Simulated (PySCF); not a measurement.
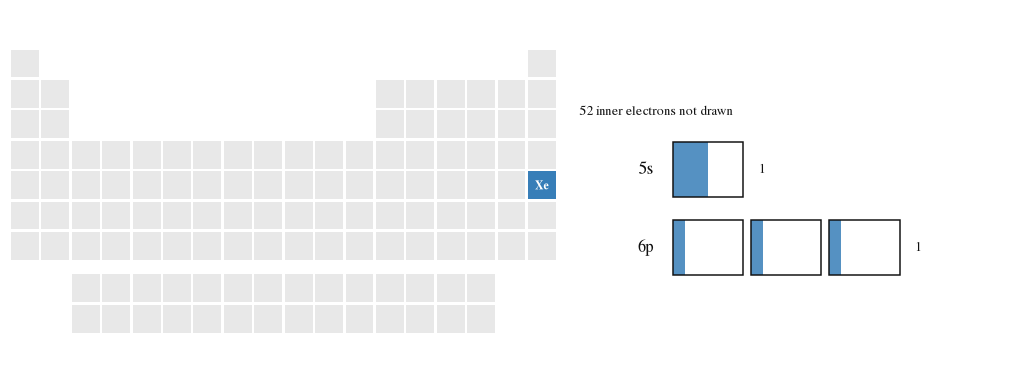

Figure 1. Left, the place of xenon in the periodic table; right, the outer shells of the nominal configuration: a box for each of the 2l + 1 orbitals, shaded by the share of the shell that is filled, with the electron count at the right.

# Atomic calculation, with input and output: Xe

- system: Xe, configuration 1s2 2s2 2p6 3s2 3p6 3d10 4s2 4p6 4d10 5s1 5p6 6p1, multiplicity 3.
- method: unrestricted HF, aug-cc-pVTZ-PP with ECP28, scalar-relativistic core potential (PySCF)

Input:
```python
from pyscf import gto, scf, dft, mp, cc
mol = gto.M(atom="Xe 0 0 0", charge=0, spin=2, symmetry="D2h",
            basis="aug-cc-pVTZ-PP",
            ecp="aug-cc-pVTZ-PP")
mf = scf.UHF(mol)
mf.irrep_nelec = {'Ag': (4, 3), 'B1g': (1, 1), 'B2g': (1, 1), 'B3g': (1, 1), 'B1u': (2, 2), 'B2u': (3, 2), 'B3u': (2, 2)}
mf.kernel()
```

The script is an equivalent of what the driver set up; the driver started from orbitals of its own, so the log can be shorter than this script's would be, and it computed the properties (radii, ⟨L²⟩, response) afterwards. It held the occupations shell by shell, which the script's counts by irreducible representation don't always enforce.

Hardware: 1 CPU thread, shared host.

The program's output (extracts):
```
damping factor = 0
level_shift factor = 0
DIIS = <class 'pyscf.scf.diis.CDIIS'>
diis_start_cycle = 1
diis_space = 10
diis_damp = 0
SCF conv_tol = 1e-09
SCF conv_tol_grad = None
number electrons alpha = 14  beta = 12
cycle= 1 E= -327.389383371592  delta_E= -0.000184  |g|= 0.0023  |ddm|= 0.0168
cycle= 2 E= -327.389387713186  delta_E= -4.34e-06  |g|= 0.000456  |ddm|= 0.00517
cycle= 3 E= -327.389387902365  delta_E= -1.89e-07  |g|= 4.16e-05  |ddm|= 0.00206
cycle= 4 E= -327.389387904566  delta_E= -2.2e-09  |g|= 8.02e-06  |ddm|= 0.000363
cycle= 5 E= -327.389387904627  delta_E= -6.15e-11  |g|= 1.88e-06  |ddm|= 5.71e-05
converged SCF energy = -327.389387904627  <S^2> = 2.0123314  2S+1 = 3.0082097
```

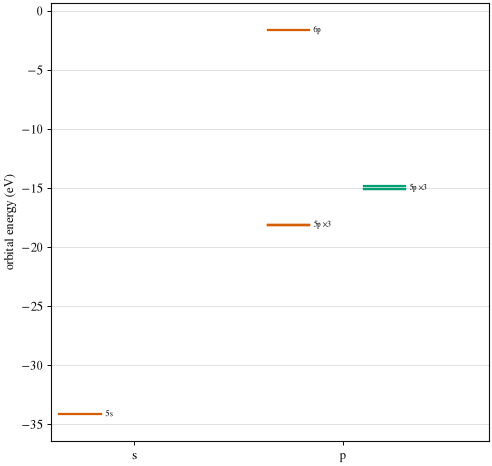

Figure 2. Orbital energies of the mean field, from the top down to −34.1 eV, by angular momentum, α spin at the left of each column and β at the right; ×n counts the orbitals under one label. Empty levels that the record names by l alone aren't drawn. The highest filled orbital is 6p α at −1.63 eV, the lowest empty one s β at −20.5 eV.

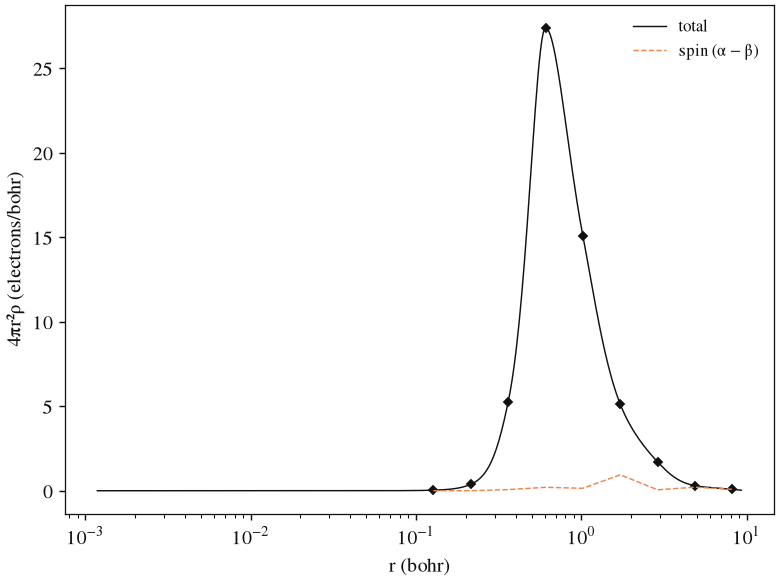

Figure 3. Spherically averaged radial density 4πr²ρ of the mean field (valence electrons alone, under a core potential) and its spin part; markers are the stored points, which are sparse, and the line is a monotone interpolation between them. The largest stored value is 27.4 electrons/bohr at r = 0.61 bohr. Root-mean-square radii of the shells: 4s 0.768, 4p 0.819, 4d 0.933, 5s 1.95, 5p 2.35, 6p 6.17 bohr.

Summary:

| quantity | value |
| --- | --- |
| outcome | converged |
| total energy (valence electrons, under a core potential) | −327.389388 hartree |
| ⟨S²⟩ | 2.012 |
| ⟨L²⟩ | 2.00 |
| SCF iterations | 5 |
| CPU time | 3.3 s (integrals apart) |

Notes:

The driver held the occupations shell by shell, and empty s levels lie below the filled 5p. This is not the ground configuration of the species. To bear in mind: unstable response matrix: no polarizability.
